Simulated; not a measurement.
**CH₉NSi: geometry relaxation (part 2 of 2)**

The same run, continued: CH₉NSi; RKS PBE/6-31G*. The input holds or restrains some coordinates. It belongs to a series of runs on one base structure; here: pulled along the bonds that form and break, towards end A.

Geometry of the input (Å):
```
Si 0.0000  0.0000  0.0000
N  0.0000  0.0000  2.1700
H  -0.8770  -0.2713  2.7000
H  0.8770  0.2713  2.7000
H  1.3768  0.0000  -0.4862
H  -0.6877  1.1914  -0.4862
C  -0.8808  -1.5259  -0.6227
H  -1.3804  -2.0377  0.2261
H  -1.6409  -1.2332  -1.3768
H  -0.1449  -2.2146  -1.0879
H  0.9186  -1.3949  0.5550
H  0.7292  -1.1073  1.5131
```

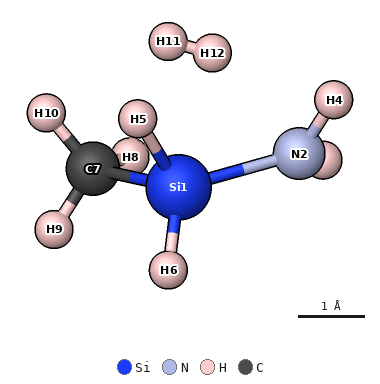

**Figure 1.** The geometry at step 3 of the log (ball-and-stick view, seen at a tilt; atoms are numbered from 1 in the order of the input).

## Output, continued
```
relax step   6: F+E_penalty+E_count = -10542.33412962 eV  Δ(F+E_penalty+E_count) = -2.945e-2 eV  max|allowed force component| = 1.470e0 eV/Å  E_restraint = 0.05350986 eV  max|allowed force component, restraints' pulls added| = 8.651e-1 eV/Å  Δτ_max = 0.2000 Å  (27 SCF iters, accepted)
  distance Si 0 - H 10 = 2.6736 Å
  distance H 11 - N 1 = 2.2689 Å
  distance Si 0 - N 1 = 1.7980 Å
  distance H 11 - H 10 = 0.7131 Å
these checks for a lower state are left out or cut short: starts, cluster_reference, orbital_swaps, neighbouring_geometries, increment
965 factors; their error is unknown
mean field -10542.37849254 eV, -387.4252637201 hartree, gradient 9.7e-6 eV, S^2 0.000000; 0 other end points of the search recorded, 0 dependent functions left out
the calculation of the forces begins
reference -10542.37852196 eV, -387.4252648013 hartree; 18, 18 occupied and 49, 49 virtual orbitals, 965 factors
relax step   7: F+E_penalty+E_count = -10542.37849254 eV  Δ(F+E_penalty+E_count) = -4.436e-2 eV  max|allowed force component| = 1.212e0 eV/Å  E_restraint = 0.06052823 eV  max|allowed force component, restraints' pulls added| = 2.715e-1 eV/Å  Δτ_max = 0.1193 Å  (27 SCF iters, accepted)
  distance Si 0 - H 10 = 2.6762 Å
  distance H 11 - N 1 = 2.2707 Å
  distance Si 0 - N 1 = 1.7911 Å
  distance H 11 - H 10 = 0.7132 Å
these checks for a lower state are left out or cut short: starts, cluster_reference, orbital_swaps, neighbouring_geometries, increment
965 factors; their error is unknown
mean field evaluation 64: about -10542.3896 eV, gradient 1.9e-1 eV
mean field -10542.38970188 eV, -387.4256756557 hartree, gradient 8.4e-6 eV, S^2 0.000000; 0 other end points of the search recorded, 0 dependent functions left out
the calculation of the forces begins
reference -10542.38973148 eV, -387.4256767436 hartree; 18, 18 occupied and 49, 49 virtual orbitals, 965 factors
relax step   8: F+E_penalty+E_count = -10542.38970188 eV  Δ(F+E_penalty+E_count) = -1.121e-2 eV  max|allowed force component| = 1.235e0 eV/Å  E_restraint = 0.06271796 eV  max|allowed force component, restraints' pulls added| = 1.374e-1 eV/Å  Δτ_max = 0.0757 Å  (27 SCF iters, accepted)
  distance Si 0 - H 10 = 2.6787 Å
  distance H 11 - N 1 = 2.2730 Å
  distance Si 0 - N 1 = 1.7901 Å
  distance H 11 - H 10 = 0.7126 Å
965 factors; their error is unknown
mean field -10542.38970188 eV, -387.4256756557 hartree, gradient 1.4e-5 eV, S^2 0.000000; 1 other end points of the search recorded, 0 dependent functions left out
the calculation of the forces begins
reference -10542.38973148 eV, -387.4256767436 hartree; 18, 18 occupied and 49, 49 virtual orbitals, 965 factors
Total energy: -10542.38973148 eV, -387.4256767436 hartree
Atom 0 at    -0.106820     0.123003     0.120266 Å, force    -0.302233     0.335710     0.721667 eV/Å
Atom 1 at    -0.178710     0.200354     1.907221 Å, force    -0.075447     0.130401    -0.720749 eV/Å
Atom 2 at    -0.749408    -0.470659     2.421745 Å, force     0.040634     0.033154    -0.052175 eV/Å
Atom 3 at     0.669250     0.433241     2.424894 Å, force    -0.080693    -0.001058    -0.025275 eV/Å
Atom 4 at     1.330859     0.217600    -0.302847 Å, force     0.020468    -0.013285    -0.027903 eV/Å
Atom 5 at    -0.784993     1.324029    -0.477204 Å, force    -0.020898     0.045547     0.001489 eV/Å
Atom 6 at    -0.981868    -1.419359    -0.560850 Å, force     0.025799    -0.025526    -0.008533 eV/Å
Atom 7 at    -1.593362    -1.906801     0.218466 Å, force    -0.019213     0.013615    -0.011468 eV/Å
Atom 8 at    -1.651958    -1.152081    -1.395974 Å, force     0.032323     0.008137     0.039633 eV/Å
Atom 9 at    -0.261619    -2.168807    -0.928870 Å, force    -0.004262     0.002128     0.028404 eV/Å
Atom 10 at     1.439445    -1.918016     0.906772 Å, force     0.901488    -1.084614    -1.180371 eV/Å
Atom 11 at     1.159083    -1.584703     1.470783 Å, force    -0.517967     0.555792     1.235283 eV/Å
Dipole moment:     0.005991    -0.279436     0.146916 e Å
```

## Trajectory as extended XYZ (Å, eV, eV/Å), 8 frames, from step=1 to step=8
```
12
Properties=species:S:1:pos:R:3:forces:R:3 step=1 energy=-10539.59121
Si    0.0000    0.0000    0.0000    0.5454  -0.9055   2.3161
N     0.0000    0.0000    2.1700    0.1881  -0.2560  -1.4475
H    -0.8770   -0.2713    2.7000    1.4611   0.6878  -0.3813
H     0.8770    0.2713    2.7000   -1.7110   0.1977  -0.3451
H     1.3768    0.0000   -0.4862    0.5953   0.9648  -0.5700
H    -0.6877    1.1914   -0.4862   -0.5687   0.9563   0.1676
C    -0.8808   -1.5259   -0.6227   -0.8078   0.0247  -0.4513
H    -1.3804   -2.0377    0.2261    0.0555  -0.0319  -0.3143
H    -1.6409   -1.2332   -1.3768   -0.0818  -0.2498   0.1085
H    -0.1449   -2.2146   -1.0879   -0.2528   0.1510   0.1873
H     0.9186   -1.3949    0.5550    0.8309  -0.8661   2.1638
H     0.7292   -1.1073    1.5131   -0.2543  -0.6732  -1.4336
12
Properties=species:S:1:pos:R:3:forces:R:3 step=2 energy=-10540.34092
Si   -0.0628    0.0924    0.0404    1.5064  -2.3974   3.0894
N    -0.0522    0.0971    2.1402    0.2997   0.6051  -1.4405
H    -0.8693   -0.2651    2.6970    1.1481   0.5750  -0.6934
H     0.8554    0.2731    2.6912   -1.9607  -0.1619  -1.0316
H     1.3667    0.0123   -0.4855   -0.3936   0.7320   0.2209
H    -0.7023    1.2159   -0.4894   -1.1218   1.9570  -0.5082
C    -0.8826   -1.5135   -0.6205   -0.3410   0.3210   0.0971
H    -1.3801   -2.0376    0.2227    0.0166  -0.0003  -0.3182
H    -1.6427   -1.2357   -1.3765   -0.0344  -0.1729   0.0963
H    -0.1473   -2.2103   -1.0849   -0.2263   0.3722   0.2513
H     1.0085   -1.5281    0.6651    0.6281  -0.7261   1.2050
H     0.7985   -1.2226    1.4046    0.4790  -1.1039  -0.9680
12
Properties=species:S:1:pos:R:3:forces:R:3 step=3 energy=-10540.86890
Si   -0.1309    0.1895    0.1169    2.5401  -3.9833   2.6722
N    -0.1142    0.2247    2.0943    0.7169   0.3540  -0.6596
H    -0.8553   -0.2566    2.6769    0.9655   0.5517  -1.1010
H     0.8211    0.2664    2.6614   -2.1167  -0.0734  -1.6055
H     1.3452    0.0210   -0.4681   -1.0634   0.8424   0.7077
H    -0.7258    1.2575   -0.5048   -1.4084   2.4564  -0.8793
C    -0.8818   -1.4993   -0.6109   -0.2856   0.7376   0.3591
H    -1.3811   -2.0385    0.2187   -0.0611  -0.0348  -0.2543
H    -1.6409   -1.2374   -1.3735   -0.0196  -0.1420   0.1088
H    -0.1495   -2.2012   -1.0792   -0.1143   0.5774   0.3271
H     1.1043   -1.6729    0.7354    1.1647  -1.6163  -1.6414
H     0.8987   -1.3753    1.3372   -0.3182   0.3302   1.9661
12
Properties=species:S:1:pos:R:3:forces:R:3 step=4 energy=-10541.59686
Si   -0.1439    0.2121    0.1826    1.4152  -2.5135   0.5111
N    -0.1444    0.2985    2.0437    0.7065  -0.2697   0.2523
H    -0.8340   -0.2427    2.6317    0.5834   0.5791  -1.1356
H     0.7752    0.2702    2.6080   -1.5367   0.1921  -1.4828
H     1.3034    0.0546   -0.4339   -0.8109   0.7370   0.7816
H    -0.7610    1.3181   -0.5186   -0.5794   0.9451  -0.0261
C    -0.8903   -1.4780   -0.5966   -0.1375   0.6617   0.4352
H    -1.3879   -2.0412    0.2137   -0.1357  -0.0762  -0.1444
H    -1.6442   -1.2381   -1.3696   -0.0290  -0.0027   0.1338
H    -0.1516   -2.1738   -1.0651   -0.0563   0.5987   0.3409
H     1.2101   -1.8302    0.7804    1.0731  -1.4938  -1.4680
H     0.9584   -1.4716    1.3278   -0.4928   0.6421   1.8020
12
Properties=species:S:1:pos:R:3:forces:R:3 step=5 energy=-10542.30468
Si   -0.1141    0.1557    0.1399   -0.5685  -0.3826   0.5571
N    -0.1374    0.2890    1.9284    0.3135  -0.2706   0.4570
H    -0.8281   -0.2373    2.4991    0.3220   0.3663  -0.6392
H     0.7540    0.3039    2.4751   -0.7376   0.0852  -0.7692
H     1.3047    0.2171   -0.3243    0.1359   0.0739   0.0570
H    -0.7992    1.3387   -0.4679   -0.1152   0.1037  -0.0060
C    -0.9521   -1.4563   -0.5653    0.4924   0.3256   0.0471
H    -1.4502   -2.0668    0.2091    0.0223   0.1056  -0.0153
H    -1.6867   -1.2190   -1.3534    0.0068   0.0387   0.0631
H    -0.1551   -2.0853   -1.0204   -0.2669   0.1121   0.1108
H     1.3188   -1.9654    0.8723    0.8809  -1.1504  -1.1011
H     1.0354   -1.5965    1.4118   -0.4856   0.5924   1.2387
12
Properties=species:S:1:pos:R:3:forces:R:3 step=6 energy=-10542.33413
Si   -0.1185    0.1262    0.1228    0.1049   1.1363   0.5328
N    -0.1480    0.2564    1.9159   -0.1860   0.3410  -1.4702
H    -0.7708   -0.3868    2.3794   -0.1754  -0.2751   0.4965
H     0.7293    0.3901    2.4057    0.1165  -0.0785   0.1836
H     1.3299    0.2212   -0.3351   -0.2843   0.0354   0.1008
H    -0.8451    1.3456   -0.4561    0.2208  -0.3644   0.1025
C    -0.9321   -1.4303   -0.5635   -0.1062   0.0504   0.1673
H    -1.4415   -1.9775    0.2445   -0.0444  -0.1556   0.0094
H    -1.6909   -1.1672   -1.3158    0.0586  -0.0722  -0.1177
H    -0.1650   -2.0888   -0.9988   -0.1251  -0.0835  -0.0823
H     1.3449   -1.9598    0.9322    0.9985  -1.0433  -1.1025
H     0.9977   -1.6513    1.4733   -0.5777   0.5094   1.1797
12
Properties=species:S:1:pos:R:3:forces:R:3 step=7 energy=-10542.37849
Si   -0.0925    0.1386    0.1061   -0.4038   0.3929   0.9023
N    -0.1919    0.1990    1.8934    0.1363   0.3269  -0.8428
H    -0.7831   -0.4623    2.3914    0.0058  -0.0568   0.0006
H     0.6614    0.4046    2.4116   -0.0839   0.0103   0.0862
H     1.3481    0.2370   -0.3185   -0.0346  -0.0100   0.0236
H    -0.7878    1.3407   -0.4848    0.0551  -0.0472  -0.0051
C    -0.9565   -1.4166   -0.5299   -0.0699  -0.0619  -0.1442
H    -1.5357   -1.9208    0.2654    0.0423   0.0709  -0.0312
H    -1.6562   -1.1515   -1.3387   -0.0117  -0.0724  -0.0449
H    -0.2288   -2.1455   -0.9217   -0.0400  -0.0342  -0.0189
H     1.4075   -1.9358    0.8862    0.9367  -1.0605  -1.1377
H     1.1055   -1.6095    1.4438   -0.5322   0.5420   1.2120
12
Properties=species:S:1:pos:R:3:forces:R:3 step=8 energy=-10542.38970
Si   -0.1068    0.1230    0.1203   -0.3022   0.3357   0.7217
N    -0.1787    0.2004    1.9072   -0.0754   0.1304  -0.7207
H    -0.7494   -0.4707    2.4217    0.0406   0.0332  -0.0522
H     0.6693    0.4332    2.4249   -0.0807  -0.0011  -0.0253
H     1.3309    0.2176   -0.3028    0.0205  -0.0133  -0.0279
H    -0.7850    1.3240   -0.4772   -0.0209   0.0455   0.0015
C    -0.9819   -1.4194   -0.5608    0.0258  -0.0255  -0.0085
H    -1.5934   -1.9068    0.2185   -0.0192   0.0136  -0.0115
H    -1.6520   -1.1521   -1.3960    0.0323   0.0081   0.0396
H    -0.2616   -2.1688   -0.9289   -0.0043   0.0021   0.0284
H     1.4394   -1.9180    0.9068    0.9015  -1.0846  -1.1804
H     1.1591   -1.5847    1.4708   -0.5180   0.5558   1.2353
```

## Results in brief

```csv
quantity,value
outcome,converged under the restraints of the input
total energy,−10542.3897 eV
mean-field energy,−10542.3897 eV
"largest force (length of the vector) at the end, held atoms and coordinates included",1.839 eV/Å
hardware,"1 thread of Intel Xeon (Sapphire Rapids), 16 GiB of memory available, shared host"
wall time,14 s
peak memory,0.15 GiB
```
